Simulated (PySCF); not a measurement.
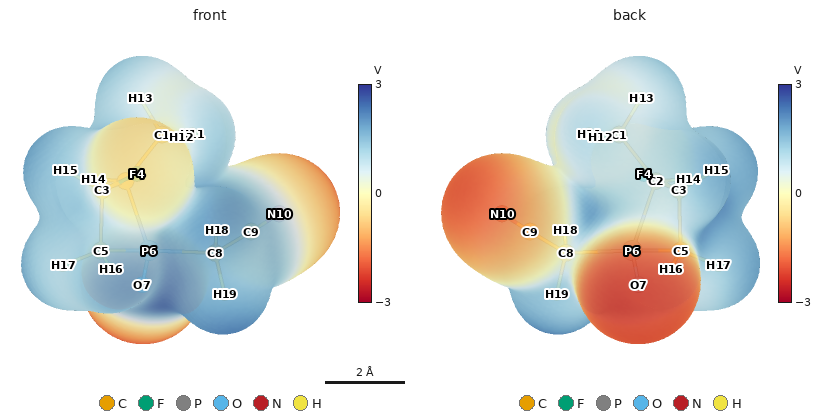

*C6H9FNOP. The electrostatic potential painted on the density surface at 0.004 e/bohr³, seen from the front and from behind; red is negative and blue positive.*

Geometry: GFN2-xTB.

Level of theory: PySCF, PBE0/pcSseg-1, SCF density, gas phase, non-relativistic.

```xyz
19

C    -1.1550    1.3332    0.9087
C    -0.9011    0.5720   -0.3765
C    -1.3491   -0.9047   -0.4325
F    -1.2519   -1.4829    0.8134
C    -0.2265   -1.4488   -1.3280
P     0.8041    0.0454   -0.9185
O     1.5431    0.7650   -1.9528
C     1.7999   -0.3827    0.5825
C     2.1461    0.8582    1.2143
N     2.3974    1.8530    1.7167
H    -0.8078    0.7697    1.7715
H    -0.6304    2.2859    0.8854
H    -2.2207    1.5218    1.0287
H    -1.3379    1.1023   -1.2299
H    -2.3733   -1.0851   -0.7708
H     0.1191   -2.4408   -1.0479
H    -0.5035   -1.4435   -2.3807
H     1.2325   -1.0152    1.2667
H     2.7052   -0.8935    0.2422
```

### Where is the surface potential most negative and most positive?

The most negative region (about −2.2 V) lies over O7, the most positive (about +2.2 V) over P6, C8 and H19. O7 is a likely acceptor of a hydrogen bond.

The PBE0/pcSseg-1 NMR shielding run behind this (19 atoms in its input) needed 68 s (wall time) on one thread (processor not recorded).
